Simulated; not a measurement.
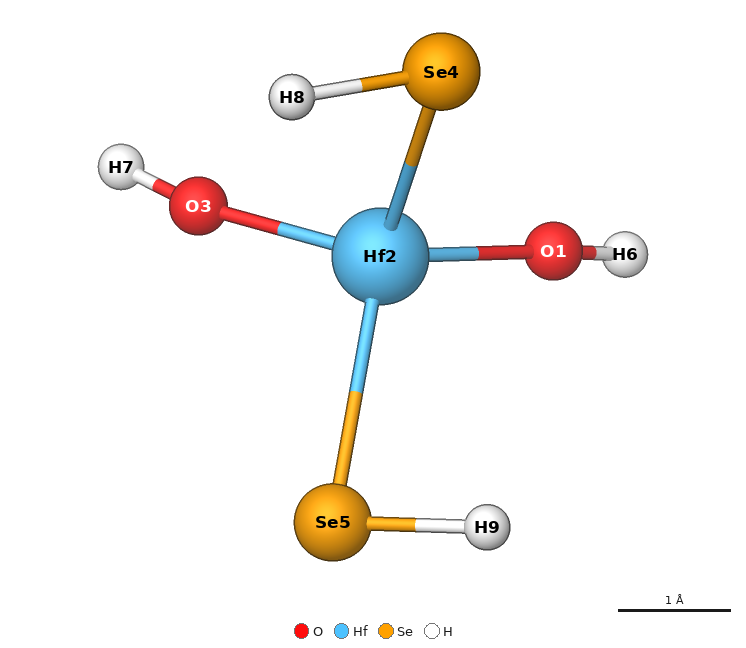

Orthographic view with a scale bar. The species is neutral and a spin singlet. Computed geometry: PBE0-D4/def2-TZVP optimisation. No frequency run is at hand to confirm it as a minimum.

Give an XYZ file in the frame of the picture: x to the right, y up, z towards the viewer, origin at the mean of the atomic positions.

```xyz
9
H4HfO2Se2
O    1.54   0.09  -1.27
Hf  -0.01   0.05  -0.18
O   -1.64   0.50  -1.03
Se   0.54   1.70   1.74
Se  -0.43  -2.34   0.75
H    2.19   0.06  -1.97
H   -2.34   0.85  -1.58
H   -0.80   1.48   2.31
H    0.95  -2.39   1.24
```

Timing: the PBE0-D4/def2-TZVP relaxation behind this (9 atoms in its input) took 83 s of wall time on one NVIDIA H100 GPU, with 2 threads of AMD EPYC 7R13. The host and GPU were shared, and the program was a development build.
